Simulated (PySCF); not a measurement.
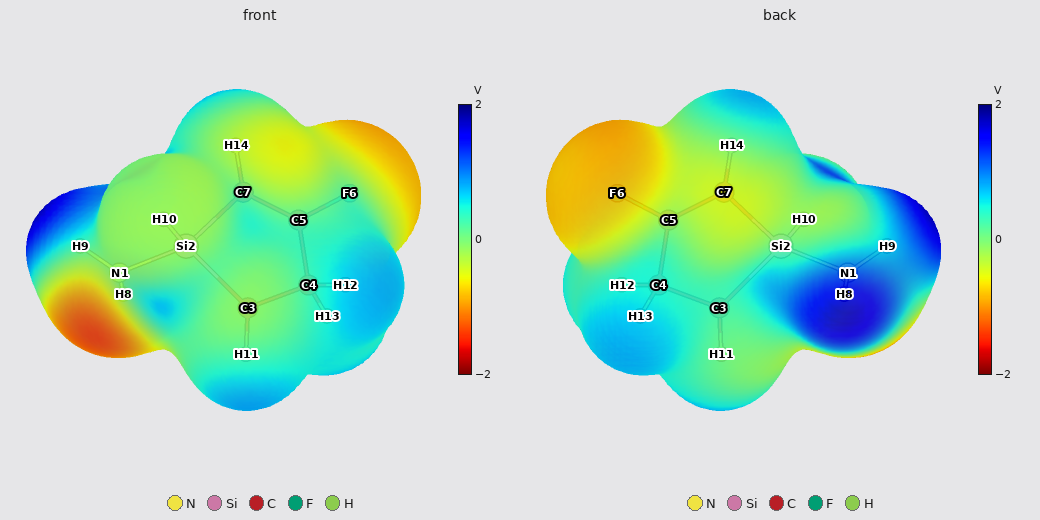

The picture shows: C4H7FNSi (doublet). The electrostatic potential painted on the density surface at 0.002 e/bohr³, seen from the front and from behind; the colour scale runs from red (negative) to blue (positive).

Geometry: GFN2-xTB.

Method: UKS B3LYP, pcH-1 on C F H N Si, non-relativistic, mean-field spin-orbit, GIAO in PySCF.

Input file:

```
{"job": {"kind": "epr", "basis": "pcH-1"}, "charge": 0, "multiplicity": 2}
N      2.398663    -0.430436    -0.442778
Si     1.054714     0.462371     0.167495
C     -0.287132     0.635323    -1.101593
C     -1.598546     0.195538    -0.581014
C     -1.381060    -0.357119     0.792602
F     -2.489032    -0.860610     1.393939
C     -0.181236    -0.341878     1.346840
H      2.239859    -1.313925    -0.900462
H      3.246437    -0.467483     0.098092
H      1.641308     1.683962     0.726887
H     -0.246092     1.067774    -2.086119
H     -2.319754     1.024691    -0.543648
H     -2.062559    -0.562834    -1.227120
H     -0.016247    -0.735847     2.334713
```

Run with:

```sh
OMP_NUM_THREADS=1 python probes_run.py task.json out
```

Where is the surface potential most negative and most positive?

The most negative region (about −1.3 V) lies over N1, the most positive (about +1.7 V) over H8 and H9. N1 is a likely acceptor of a hydrogen bond.

The PySCF run behind this (14 atoms in its input) took 73 s (wall time) on one thread of Arm Neoverse V1, with a peak memory of 0.94 GiB. The host was shared with other jobs, which can slow a run.
